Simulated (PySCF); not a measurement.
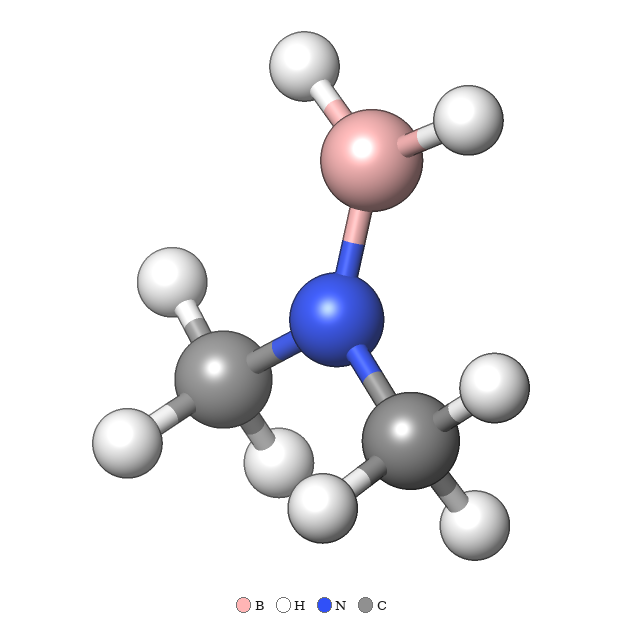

The geometry was computed by an optimisation with PBE0-D3(BJ)/def2-SVP. No frequency run is at hand to confirm it as a minimum.

Give the structural formula.

SMILES: BN(C)C

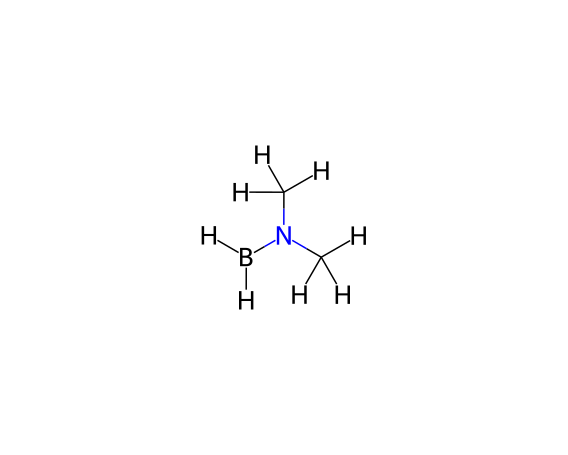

The PBE0-D3(BJ)/def2-SVP geometry optimisation behind this (12 atoms in its input) needed 18 s (wall time) on one thread of Arm Neoverse V1, with a peak memory of 0.37 GiB. The host was shared with other jobs, which can slow a run.
